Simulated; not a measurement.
Single-point calculation, with input and output: CO

System: CO.
Method: PBE/def2-TZVP, RKS.

The geometry was optimised with B3LYP/def2-SVP.

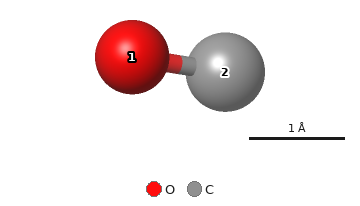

*The input geometry (ball-and-stick view, seen at a tilt; atoms are numbered from 1 in the order of the input).*

Bond lengths as drawn: C–O 1.13 Å.

### Summary

```csv
quantity,value
outcome,converged
total energy,−113.234242 hartree
basis functions,62
SCF solution under orbital rotations,stable
hardware,"1 thread of Arm Neoverse V2, 112 GiB of memory available, shared host"
peak memory,0.085 GiB
```

### Input
```yaml
crystal:
  periodic: [false, false, false]
  atoms:
    - {symbol: O, position_ang: [1.083277, -2.013356, 1.600718]}
    - {symbol: C, position_ang: [0.654923, -1.190144, 0.955082]}
basis:
  gaussian: {orbitals: def2-TZVP}
hamiltonian: {xc: pbe}
```

Run as:
```bash
dft run molecule.yaml --threads 1 --pin off --max-ram 3480MiB --events-out events.jsonl --progress --plain --runs-dir runs
```

### What the program printed
```
Functional definition: PBE
  name "PBE"
  parameter kappa = 0.804
  parameter beta = 0.06672455060314922
  exchange = pbe_x(kappa = kappa, mu = beta*pi^2/3)
  correlation = pbe_c(beta = beta)
331 factors; their error is unknown
mean field evaluation 1: about -3079.1532 eV, gradient 3.7e1 eV
mean field evaluation 2: about -3071.0810 eV, gradient 7.7e1 eV
mean field evaluation 4: about -3081.2579 eV, gradient 1.2e0 eV
mean field evaluation 8: about -3081.2607 eV, gradient 1.9e-2 eV
mean field -3081.26068622 eV, -113.2342416649 hartree, gradient 4.0e-6 eV, S^2 0.000000; 0 other end points of the search recorded, 0 dependent functions left out
reference -3081.26070717 eV, -113.2342424351 hartree; 7, 7 occupied and 55, 55 virtual orbitals, 331 factors
Total energy: -3081.26070717 eV, -113.2342424351 hartree
```

The run behind this (2 atoms in its input) took 0.32 s of wall time on one thread of Arm Neoverse V2. The machine was shared with other jobs. The program was a development build.
